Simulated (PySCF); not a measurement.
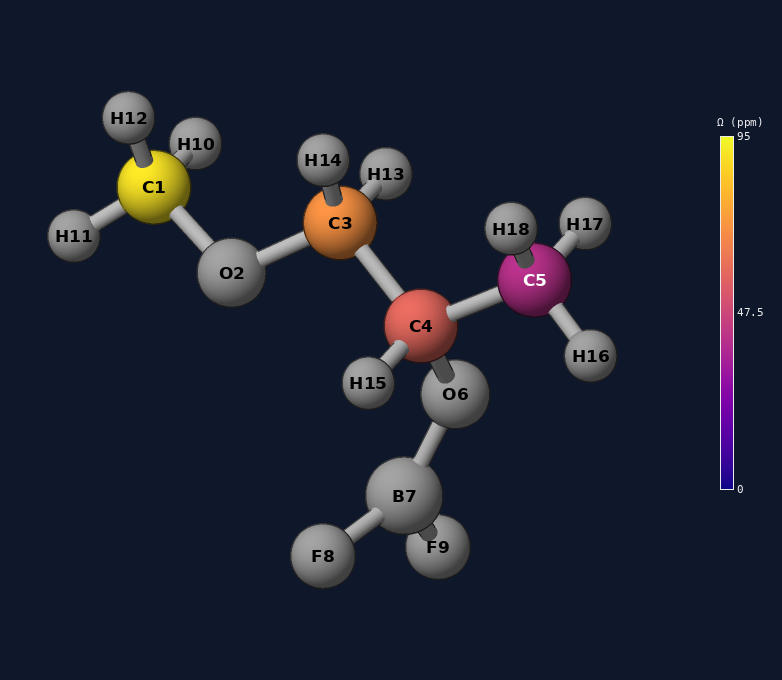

The C atoms are coloured by the span of their shielding tensor. Computed geometry: GFN2-xTB optimisation. No frequency run is at hand to confirm it as a minimum. Method: GIAO PBE0/pcSseg-1 NMR shielding, non-relativistic, gas phase (PySCF 2.14.0). Principal shieldings σ11 ≤ σ22 ≤ σ33, span Ω = σ33 − σ11, skew κ = 3(σiso − σ22)/Ω.

**Which C atom has the most anisotropic shielding?**

C1, with a span of 90 ppm.

Give the shielding tensors of the C atoms.

```csv
atom,σ11,σ22,σ33,σiso,Ω,κ
C1,93.8,98.1,184.0,125.3,90.2,0.90
C3,76.2,90.9,146.4,104.5,70.3,0.58
C4,83.8,107.7,142.3,111.3,58.5,0.18
C5,148.3,163.5,188.6,166.8,40.3,0.25
```

Shieldings and span in ppm.

The geometry is semi-empirical. Around B such bond lengths and angles can be off by a tenth of an ångström or more and by several degrees, and values that hang on the shape move with them.

Run time: the PBE0/pcSseg-1 NMR shielding run behind this (18 atoms in its input) took 60 s of wall time on one thread of Arm Neoverse N1, with a peak memory of 0.86 GiB. The host was shared with other jobs, which can slow a run.
